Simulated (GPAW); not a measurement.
## Property calculation, with input and output: C2H3NO (charge −1)

The run: property calculation of C2H3NO, charge −1, multiplicity 2. Method and program: PBE/real-space grid, UKS, scalar-relativistic datasets (GPAW 26.7.0).

The geometry comes from this level: GFN2-xTB.

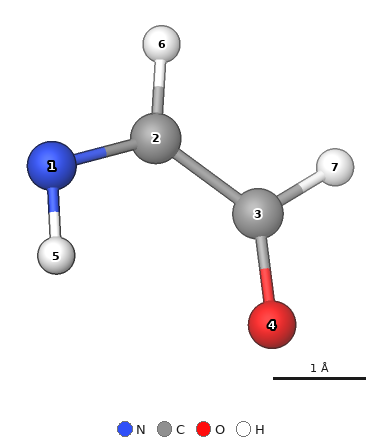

Figure 1. The structure as given in the input (ball-and-stick view, seen at a tilt; atoms are numbered from 1 in the order of the input). Bond lengths as drawn: C–C 1.40 Å, C–H 1.09 to 1.13 Å, C–N 1.32 Å, C–O 1.27 Å and H–N 1.03 Å.

Input (run.py)
```python
import numpy as np
from ase import Atoms
from ase.units import Bohr
from gpaw import GPAW

# Set up the molecule
positions_bohr = np.array(
              [[ -1.886608,   2.289101,  -0.210345],
               [  0.151726,   1.034153,   0.515442],
               [  0.860468,  -1.452481,  -0.072320],
               [ -0.315433,  -3.027549,  -1.433754],
               [ -2.949674,   1.122252,  -1.335356],
               [  1.439650,   2.099202,   1.735109],
               [  2.699852,  -2.064696,   0.801206]])
system = Atoms('NCCOHHH', positions=positions_bohr * Bohr)
system.center(vacuum=5.5)
system.set_initial_magnetic_moments([0.25, 0.25, 0.25, 0.25, 0.0, 0.0, 0.0])

# Ground state
calc = GPAW(mode='fd',
            maxiter=100,
            symmetry='off',
            h=0.25,
            charge=-1,
            occupations={'name': 'fermi-dirac', 'width': 0.01, 'fixmagmom': True},
            xc='PBE',
            txt='gs.txt')
system.calc = calc

energy = system.get_potential_energy()
print(f'Energy: {energy:.5f} eV')
forces = system.get_forces()
print('Forces (eV/Ang)')
for symbol, f in zip(system.symbols, forces):
    print(f'{symbol:2} {f[0]:9.4f} {f[1]:9.4f} {f[2]:9.4f}')
print('Moments:', system.get_magnetic_moments().round(3))
```

Launch command:
```bash
python run.py
```

Log
```
Energy: -44.43772 eV
Forces (eV/Ang)
N    -0.7059    1.7860    0.4094
C     0.3393    0.8283    1.0498
C     0.0260    0.1866    0.1506
O     0.0702   -0.6338   -0.1061
H     0.0470    0.1402   -0.3056
H     0.0698   -0.1601   -0.0203
H     0.0187   -0.1461   -0.1583
Moments: [ 0.13   0.031  0.075  0.139 -0.002 -0.001 -0.003]
```

Summary

| quantity | value |
| --- | --- |
| outcome | converged |
| energy relative to the program's reference atoms | −44.4377 eV |
| largest force | 1.964 eV/Å |
| hardware | 1 thread of Intel Xeon (Sapphire Rapids), 32 GiB of memory available, shared host |
| wall time | 49 s |
| peak memory | 0.65 GiB |

Notes

Further notes kept with the run: highest occupied level above vacuum. On so coarse a grid the energy depends on the position of the molecule, which gives spurious forces.
